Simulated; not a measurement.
# Run report: TlI, single-point calculation

System: TlI (2 atoms in the cell).
Method: DFT PBEsol, scalar-relativistic, plane waves, PAW, no spin polarisation.

It belongs to a series of runs on one base structure; here: volume × 1.016 of the coarse rest volume.

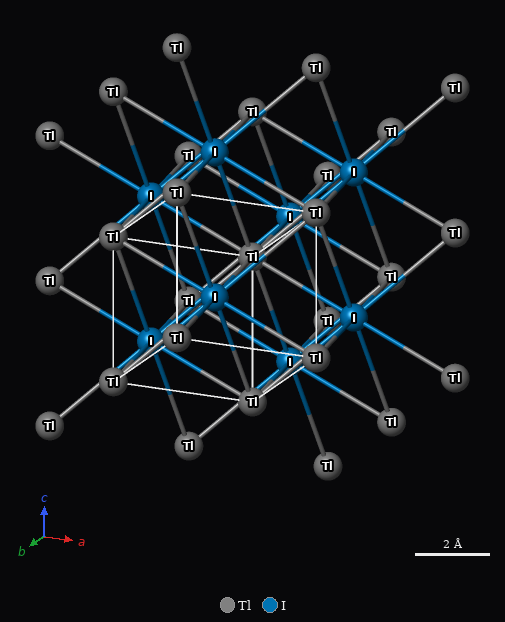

**Figure 1.** The input geometry (ball-and-stick view of the cell of the calculation, repeated 2 × 2 × 2, seen at an oblique angle). An atom can appear more than once, as a periodic image. Near neighbours in the periodic cell (some may lie outside the picture): Tl has 8 I at 3.60 Å; I has 8 Tl at 3.60 Å.

**The input**
```yaml
crystal:
  lattice:
    - [4.1529, 0.0, 0.0]
    - [0.0, 4.1529, 0.0]
    - [0.0, 0.0, 4.1529]
  atoms:
    - { symbol: Tl, position: [0.0, 0.0, 0.0] }
    - { symbol: I, position: [0.5, 0.5, 0.5] }
basis:
  ecutwfc: 420
kpoints:
  mp_grid: { grid: [8, 8, 8] }
hamiltonian:
  xc: pbesol
scf:
  occupations: { method: gaussian, width: 0.02 }
output:
  forces: true
  stress: true
  eigenvalues: true
```

Hardware: 1 thread of Arm Neoverse N1, 54 GiB of memory available, shared host.

Command:
```bash
dft run input.yaml --threads 1 --pin off --max-ram 1228MiB --backend cpu --events-out ev --progress --plain --runs-dir out
```

**What the program printed**
```
Engine: dft, aarch64-unknown-linux-gnu
Pseudopotentials: kind: paw
Pseudopotential: Tl, paw, valence charge 13, recommended cutoff 420 eV (normal), Tl.paw
Pseudopotential: I, paw, valence charge 17, recommended cutoff 420 eV (normal), I.paw
Functional definition: PBEsol
  exchange = pbesol_x
  correlation = pbesol_c
Crystal: 2 atoms, lattice volume = 71.623 Å³
Basis set: ecut = 420 eV, 1365 PW (Γ), exchange–correlation on 60×60×60 points (8 copies of the dense FFT grid, shifted against one another)
Bands: 19, of which v1, the nominal top of the filled ones, is band 15 counted from 1 (14 counted from 0)
Symmetry: 48 space group operations
Space group: Pm-3m (ITA 221), of the structure as read, at distance tolerance 4.2e-5 Å
k-points: 35 of 512
Non-local potential: Tl, projectors of the file, l = 0: 2, l = 1: 2, l = 2: 2, l = 3: 1
Non-local potential: I, projectors of the file, l = 0: 2, l = 1: 2, l = 2: 2, l = 3: 2
PAW form: soft (Blöchl's): semilocal exchange-correlation on the pseudo side does not see the compensation charge
PAW frozen core: Tl, regenerated for the run's functional, and the local potential with it (the file was generated under x = pbe(κ = 0.804, μ = 0.2195149727645171), c = pbe(β = 0.06672455060314922))
PAW frozen core: I, regenerated for the run's functional, and the local potential with it (the file was generated under x = pbe(κ = 0.804, μ = 0.2195149727645171), c = pbe(β = 0.06672455060314922))
PAW one-centre angular grid: Tl, 590 points (default); XC on 64 Gauss nodes
PAW one-centre angular grid: I, 590 points (default); XC on 64 Gauss nodes
Initial density: superposition of atomic densities (neutral atoms: chi_scale 0, normalization atom), corrected by the library's trained network
Initial wavefunctions: pseudopotential atomic-orbital guess
Functional: x = pbesol(κ = 0.804, μ = 0.12345679012345678), c = pbesol(β = 0.046)
SCF iter   1: F=—  HF=-18729.106283 eV  |F-HF|=—  |Δ(HF+E_count)|=         —  Δρ=2.44e-3  dr2=7.63e-3  ethr=1.77e-3  ⟨swp⟩=7.1  Hψ=3562  notcnv=0
preconditioner: auto → Resta (q_TF=auto, 2.360 Å⁻¹)  ε∞=3.6  [insulator: Δε(μ)=1.389 eV  Ē_g=12.203 eV  σ=0.020 eV  W_gap=1.00  n_scr=18 (ndim 8)  ℏωp=19.6 eV  f_vac=0.000  D(μ)=0.00/eV (n_scr^D=0)  ε∞_Penn≈3.6]
SCF iter   2: F=—  HF=-18729.102430 eV  |F-HF|=—  |Δ(HF+E_count)|=   3.85e-3  Δρ=1.29e-3  dr2=1.86e-3  ethr=2.54e-5  ⟨swp⟩=2.4  Hψ=1384  notcnv=0
SCF iter   3: F=—  HF=-18729.102139 eV  |F-HF|=—  |Δ(HF+E_count)|=   2.91e-4  Δρ=3.02e-4  dr2=6.07e-5  ethr=6.21e-6  ⟨swp⟩=2.1  Hψ=1165  notcnv=0
SCF iter   4: F=—  HF=-18729.102118 eV  |F-HF|=—  |Δ(HF+E_count)|=   2.12e-5  Δρ=1.10e-4  dr2=1.15e-5  ethr=2.02e-7  ⟨swp⟩=2.0  Hψ=1190  notcnv=0
SCF iter   5: F=—  HF=-18729.102119 eV  |F-HF|=—  |Δ(HF+E_count)|=   1.52e-6  Δρ=6.53e-5  dr2=3.27e-6  ethr=3.83e-8  ⟨swp⟩=1.7  Hψ=752  notcnv=0
SCF iter   6: F=—  HF=-18729.102119 eV  |F-HF|=—  |Δ(HF+E_count)|=   3.47e-8  Δρ=2.08e-5  dr2=2.94e-7  ethr=1.09e-8  ⟨swp⟩=2.0  Hψ=1015  notcnv=0
SCF iter   7: F=-18729.102119 eV  HF=-18729.102119 eV  |F-HF|=2.10e-8  |Δ(HF+E_count)|=   6.25e-8  Δρ=5.06e-6  dr2=1.61e-8  ethr=3.33e-10  ⟨swp⟩=6.0  Hψ=2871  notcnv=0
SCF 1 converged in 7 iterations: F = -18729.102119 eV  dr2 = 1.61e-8
  greatest PAW one-centre occupation: 0.999 electrons in one spin orbital (limit 2), on the I atom at site 1 (counted from 0), in its partial waves of l = 2
SCF converged after 7 iterations
Free energy (F): -18729.102119 eV
Harris-Foulkes:  -18729.102119 eV  (|F-HF|=2.10e-8)
Internal energy: -18729.102119 eV  (E = F + TS)
E sigma→0 (E₀):  -18729.102119 eV
Fermi energy:    7.219301 eV
--- Per-component energies (eV) ---
  E_band       = -384.919197
  E_kinetic    = 520.604777
  E_local      = -2832.513892  (includes V_loc(G=0)·N_el)
  E_nonlocal   = 230.831555
  E_hartree    = 1326.819058
  E_xc         = -356.150605
  E_vxc        = -270.551004  (∫ρ·V_xc dr)
  E_paw        = -14751.735130  (= ΣΔE_a)
  E_vpaw       = -686.936932  (= ΣTr[D̂ρ^β])
  E_aug_tail   = 0.000033  (compensation charges beyond the density's cutoff)
  E_ewald      = -2867.408322
  E_core_change = 0.450407  (= ΣΔE_core)
  E_smearing   = -0.000000  (= −TS)
  E_closure    = -0.000000  (closes the sum)
  Σ components = -18729.102119   (vs F -18729.102119, Δ=0.00e0)
--- Forces (eV/Å), atoms counted from 1 ---
  atom   1  Tl    -0.00000000     0.00000000    -0.00000000
  atom   2  I      0.00000000    -0.00000000    -0.00000000
  max |Σ_I F_I| component: 1.00e-28 eV/Å
--- Stress (GPa, compression-positive) ---
       -0.264917      -0.000000       0.000000
        0.000000      -0.264917      -0.000000
        0.000000       0.000000      -0.264917
  P = ⅓ Tr σ = -0.2649 GPa (-2.649 kbar)
--- Band table (eV; the first three rows and the last of 35) ---
  k-point 0: bands = ["-37.2542", "-37.2542", "-37.2542", "-37.2539", "-37.2539", "-5.4597", "-3.7545", "-3.7545", "-3.6345", "-3.6345", "-3.6345", "1.9960", "5.4244", "5.4244", "5.4244", "12.1260", "12.1260", "13.0956", "13.0956"]
  k-point 1: bands = ["-37.2542", "-37.2542", "-37.2541", "-37.2539", "-37.2538", "-5.4077", "-3.7534", "-3.7404", "-3.6413", "-3.6413", "-3.6340", "1.8067", "5.4694", "5.5079", "5.5079", "11.7018", "12.2171", "12.7992", "12.7992"]
  k-point 2: bands = ["-37.2543", "-37.2543", "-37.2542", "-37.2539", "-37.2535", "-5.2744", "-3.7508", "-3.7068", "-3.6576", "-3.6576", "-3.6327", "1.3535", "5.6927", "5.7260", "5.7260", "10.2841", "12.1123", "12.1123", "12.4779"]
  k-point 34: bands = ["-37.2545", "-37.2545", "-37.2545", "-37.2527", "-37.2527", "-4.5749", "-3.7364", "-3.7364", "-3.7364", "-3.5872", "-3.5872", "3.1001", "4.6026", "4.6026", "4.6026", "7.9440", "7.9440", "7.9440", "19.3450"]
```

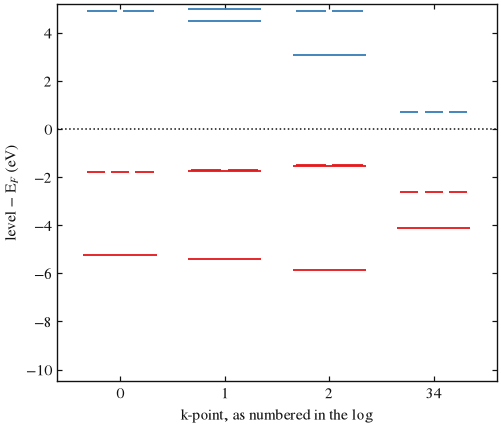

**Figure 2.** Kohn–Sham levels near the Fermi level (dotted) at the few k-points that the log prints; levels within 0.02 eV of each other stand side by side. Among these points the highest filled and lowest empty levels are 2.22 eV apart; the gap on the full mesh, 1.45 eV, has an edge at a point that isn't printed.

**Key numbers**

```tsv
quantity	value
outcome	converged
space group (tolerance 0.01 Å)	Pm-3m (221)
electrons treated	30
free energy	−18729.1021 eV
Fermi energy	7.219 eV
gap on the k-point mesh	1.45 eV
pressure	−0.26 GPa
largest force (length of the vector)	under 0.001 eV/Å
wall time	5.2 s
peak memory	0.34 GiB
```

**Remarks**

Spin–orbit coupling is left out, which matters for Tl.
